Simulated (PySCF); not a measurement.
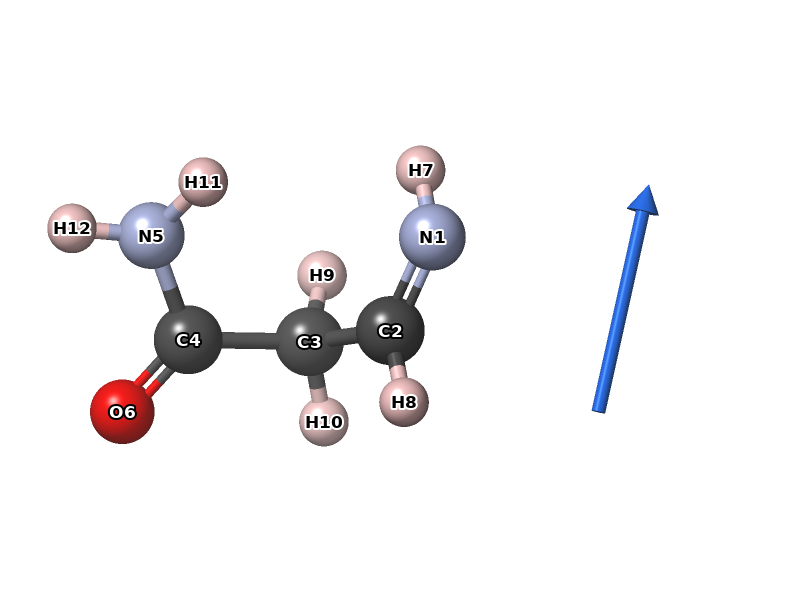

The arrow beside the molecule shows the direction of the dipole moment, from the negative to the positive end (its length means nothing). Geometry: a distorted geometry made from a computed GFN2-xTB structure, not a minimum. Properties computed with CAM-B3LYP/def2-SVPD, gas phase (PySCF 2.14.0).

Estimate the dipole moment.

Answer. 2.07 D; it points from the side of O6 to the side of H7 (the outermost atoms at the two ends).

The TDDFT CAM-B3LYP/def2-SVPD run behind this (12 atoms in its input) took 24 s (wall time) on one thread (processor not recorded).
